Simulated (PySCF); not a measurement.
## Run report: C$_{2}$H$_{9}$GaS, excited-state calculation

- system: C$_{2}$H$_{9}$GaS, SMILES C[S+](C)[GaH3-]
- method: TDA LC-wPBE/def2-SVPD, vertical, gas phase, core orbitals frozen in the response (PySCF 2.14.0)

The geometry comes from this level: GFN2-xTB. It belongs to a series of runs on one base structure; here: LC-wPBE/def2-SVPD; 6 states, TDA; damp 0.1; aux def2-universal-jkfit.

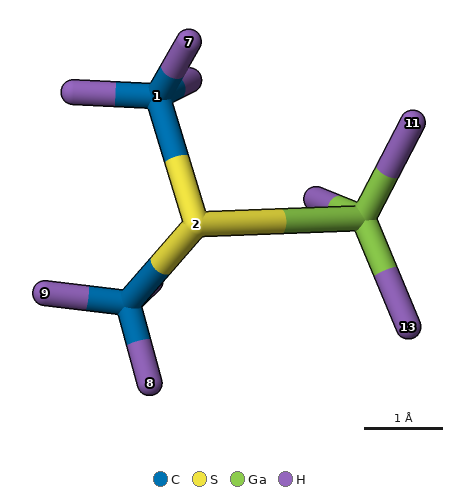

**Figure 1.** The input geometry (stick view, seen at a tilt; atoms are numbered from 1 in the order of the input). Sticks mark near contacts. Bond lengths as drawn: C–H 1.09 Å, C–S 1.82 Å, Ga–H 1.54 to 1.56 Å and Ga–S 2.48 Å.

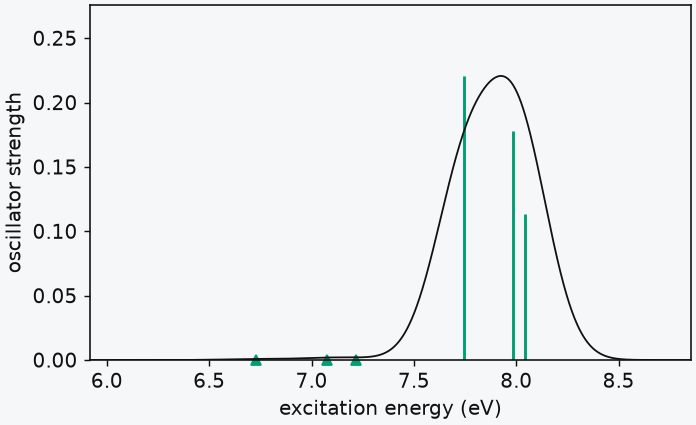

**Figure 2.** Computed excitations as sticks (degenerate states added up, dark ones marked on the axis), with a Gaussian envelope of 0.35 eV full width at half maximum, scaled to the tallest. Of the 6 states the lowest lies at 6.73 eV (f = 0.001); the strongest line is at 7.75 eV, or 160 nm (f = 0.221).

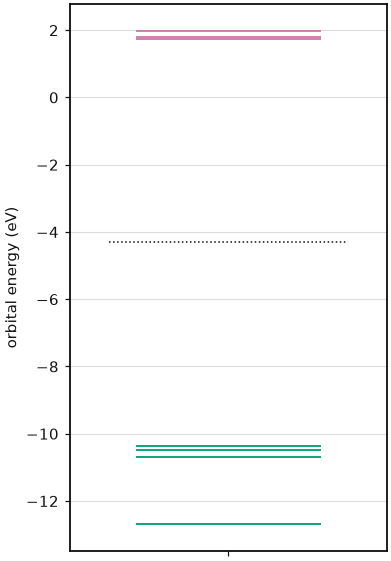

**Figure 3.** Orbital energies near the frontier; the dotted line parts filled from empty levels, and levels within 0.02 eV of each other stand side by side. Highest filled −10.36 eV, lowest empty 1.74 eV, 12.10 eV apart.

The input and output of the run follow.

## Input file
```
{"job": {"kind": "uv", "xc": "LC-wPBE", "basis": "def2-SVPD", "nstates": 6, "ntriplets": 5, "tda": true, "scf": {"damp": 0.1, "aux": "def2-universal-jkfit"}}, "charge": 0, "multiplicity": 1}
C     -0.379816     1.559996    -0.382148
S     -0.274963     0.364441     0.979729
C     -1.375988    -0.932293     0.344296
Ga     1.835800    -0.631243     0.149756
H      0.063626     1.137687    -1.285825
H     -1.422389     1.819719    -0.540973
H      0.179323     2.438904    -0.070861
H     -1.343842    -1.751102     1.058554
H     -2.384555    -0.534155     0.280265
H     -1.025973    -1.274900    -0.629119
H      2.747379     0.614401     0.181734
H      1.300171    -1.035977    -1.257794
H      2.076840    -1.774991     1.154657
```

The first line tells a small driver script what to run in PySCF; the rest is the geometry in Å.

Run as:
```bash
OMP_NUM_THREADS=1 python <driver script> task.json out
```

## Output
```
damping 0.10 in the first 6 cycles
final grid: 95800 points
cycle   1  E = -2403.7856381868  dE = -3.615e-01  |g| = 5.039e-01  |ddm| = 3.784e+00
cycle   2  E = -2403.8121713759  dE = -2.653e-02  |g| = 3.959e-01  |ddm| = 7.165e-01
cycle   3  E = -2403.8165761733  dE = -4.405e-03  |g| = 3.694e-01  |ddm| = 5.997e-01
cycle   4  E = -2403.8192380072  dE = -2.662e-03  |g| = 3.281e-01  |ddm| = 4.778e-01
cycle   5  E = -2403.8205544036  dE = -1.316e-03  |g| = 3.111e-01  |ddm| = 4.473e-01
cycle   6  E = -2403.8185093633  dE =  2.045e-03  |g| = 3.415e-01  |ddm| = 4.491e-01
cycle   7  E = -2403.8145767013  dE =  3.933e-03  |g| = 4.047e-01  |ddm| = 5.105e-01
cycle   8  E = -2403.8293210880  dE = -1.474e-02  |g| = 1.919e-03  |ddm| = 2.670e-01
cycle   9  E = -2403.8293216071  dE = -5.191e-07  |g| = 1.106e-03  |ddm| = 4.477e-03
cycle  10  E = -2403.8293219222  dE = -3.151e-07  |g| = 1.103e-04  |ddm| = 1.581e-03
cycle  11  E = -2403.8293219254  dE = -3.267e-09  |g| = 2.777e-05  |ddm| = 2.733e-04
cycle  12  E = -2403.8293219257  dE = -2.487e-10  |g| = 6.067e-06  |ddm| = 6.995e-05
converged SCF energy = -2403.8293219257

Static polarisability (au): isotropic 78.180, principal 69.415 80.458 84.667

Singlet excitations
state   eV       nm        f      main configurations
  1   6.7304    184.2   0.00122   H-2->L+2 0.60, H-2->L+7 0.17
  2   7.0739    175.3   0.00194   H->L+1 0.47, H->L+4 0.24, H->L 0.10
  3   7.2153    171.8   0.00165   H-1->L+1 0.47, H-1->L+4 0.26, H-1->L 0.10
  4   7.7455    160.1   0.22067   H-2->L 0.55, H-2->L+1 0.26
  5   7.9822    155.3   0.17765   H->L+1 0.32, H->L 0.27, H->L+4 0.15
  6   8.0412    154.2   0.11304   H-1->L+1 0.30, H-1->L 0.27, H->L+2 0.12

Triplet excitations (Tamm-Dancoff, eV): 6.1297 6.4979 6.6166 6.6734 7.2836
```

## Key numbers

```tsv
quantity	value
outcome	converged
total energy	−2403.829322 hartree
HOMO	−10.36 eV
LUMO	1.74 eV
dipole moment	4.44 D
mean polarisability	78.18 a.u.
lowest singlet excitation	6.73 eV
hardware	1 CPU thread, shared host
wall time	28 s
peak memory	0.69 GiB
```

## Notes

Settings chosen away from the usual ones: LC-wPBE/def2-SVPD; 6 states, TDA; damp 0.1; aux def2-universal-jkfit. Spin–orbit coupling is left out, which matters for the heavy atoms.

Hardware used: one thread of Arm Neoverse V1. The machine was shared with other jobs.
